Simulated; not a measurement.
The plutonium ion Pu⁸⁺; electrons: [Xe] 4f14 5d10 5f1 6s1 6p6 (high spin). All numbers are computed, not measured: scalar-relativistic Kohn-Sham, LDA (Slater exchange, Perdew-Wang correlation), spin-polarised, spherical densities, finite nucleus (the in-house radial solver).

Wanted: the radial spin density.

The curve integrates to 2 unpaired electrons, held by 5f (+1) and 6s (+1). Its largest value, 2.12 electrons/bohr, lies near r = 1.1 bohr. Regions of the opposite sign are negligible.

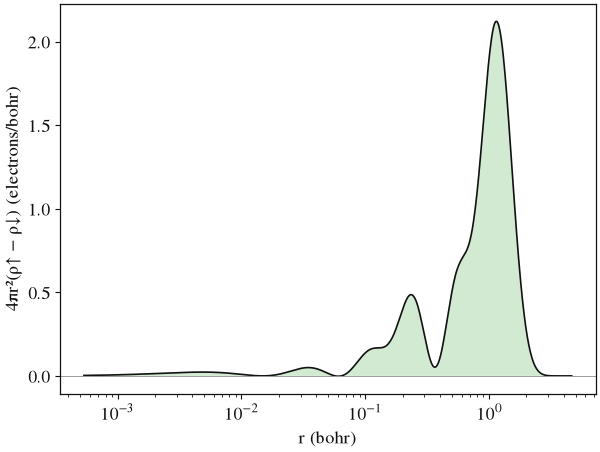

The run behind this took 0.24 s of wall time on one thread (processor not recorded).
